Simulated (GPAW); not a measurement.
# Electron transmission: one Mg atom in a Sc chain

The transmission of one Mg atom in a Sc chain, at zero bias (LDA in GPAW, DZP basis). The grey steps count the channels that the perfect lead has open at each energy, the most that could pass. The atoms stand where they were built, without relaxation. Both spins are treated alike.

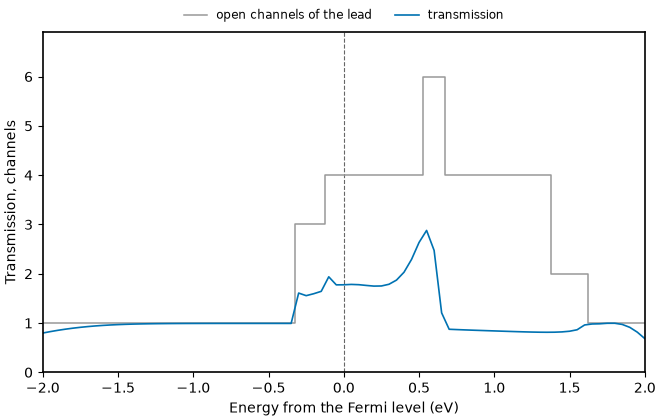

At the Fermi level the lead offers four channels for each spin, of which 1.78 get through. That makes a conductance of 1.78 G₀ (G₀ = 2e²/h). From −1.6 to −0.3 eV over 95 % of what the lead offers passes. The leads are straight, evenly spaced chains, which a free chain of such atoms needn't be.

Unless a measurement is named, the values are calculated.

The run (GPAW, transmission, LDA, LCAO, MgSc12, 13 atoms, k-mesh 1×1×2, basis dzp, transverse mesh 1×1) took 2 min on 2 threads of Arm Neoverse V2, shared host.
